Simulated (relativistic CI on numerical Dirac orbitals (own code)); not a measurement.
## Os⁵⁺: relativistic CI calculation

System: Os⁵⁺.
Method: Dirac-Coulomb-Breit CI, KLI orbitals optimised for each configuration, model QED (radiative potential, 1s self-energy scaled to tabulated hydrogen-like ionisation energies), valence Slater integrals scaled by 0.7, multiplet model of core-to-valence dipole absorption in a parametric crystal field (relativistic CI on numerical Dirac orbitals, in-house).

## Input
```
atom Os  Z=76  charge=5  electrons=71
nucleus A=192  rms_radius_fm=5.4126
hamiltonian dirac-coulomb  breit=on  qed=on  c_scale=1
orbitals kli  potential=per-configuration
slater_scale 0.7
correlation none
mixing on
configurations
  [Xe] 4f14 5d3
  [He] 2s2 2p5 3s2 3p6 3d10 4s2 4p6 4d10 4f14 5s2 5p6 5d4
end
absorption L2,3 T=300 lorentz=3.0 gauss=1
crystal_field Oh 10Dq=47650
```

Hardware: 1 CPU thread, shared host.

The program writes its results to a structured record and prints no log; tables and figures of this report are taken from that record.

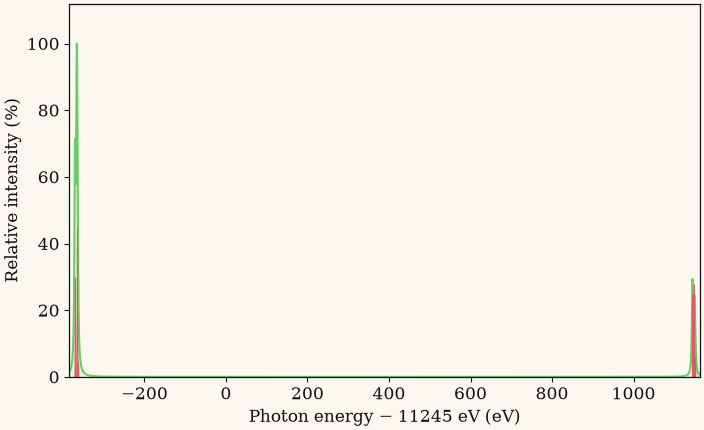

L₂,₃ X-ray absorption of Os⁵⁺, [Xe] 4f¹⁴ 5d³, in a field of Oh symmetry with 10Dq = 47,650 cm⁻¹. Sticks are the strongest transitions, on a scale of their own. Multiplet model: relativistic Dirac–Coulomb–Breit theory, one configuration a step, Slater integrals scaled by 0.7, 300 K, Voigt broadening (Lorentzian 3 eV, Gaussian 1 eV full widths), computed with a radial Dirac CI code. The main maxima lie at 10874.9 eV (71), 10879.2 eV (100), 12389.8 eV (29) and 12394.2 eV (24), heights in % of the largest; the centroid is at 11245.0 eV. The lower edge holds 0.76 of the intensity (branching ratio, edges parted at 11639 eV), and the core spin-orbit splitting of the orbitals is 1550 eV. The ground state has S = 1.45.

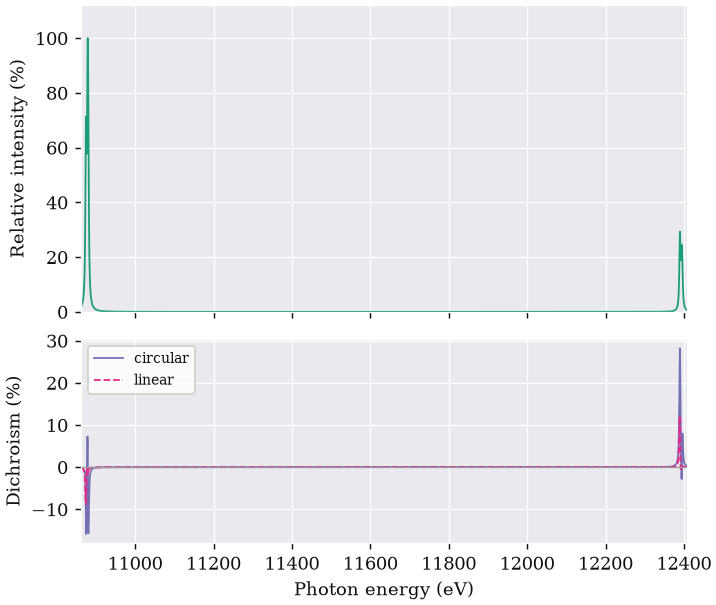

L₂,₃ X-ray absorption of Os⁵⁺ (osmium, Z = 76), [Xe] 4f¹⁴ 5d³, in a field of Oh symmetry with 10Dq = 47,650 cm⁻¹. Dichroism is for the ground state at zero temperature, magnetised by an exchange field of 10 meV on Sz (linear: z less the mean of x and y). The ground state has S = 1.45. The circular dichroism (Δm = −1 less Δm = +1) is largest at 12389.5 eV, 28 % of the isotropic maximum; its integrals over the lower and upper edge are −0.026 and 0.043 of the sum over the three polarisations. The magnetised ground state has ⟨Lz⟩ = 0.39 and ⟨Sz⟩ = −1.42.

## Results in brief

| quantity | value |
| --- | --- |
| outcome | converged |
| CPU time | 1.6 s |

## Remarks

Limits: free-ion energies, so absolute edge positions are off by a few eV from solids.
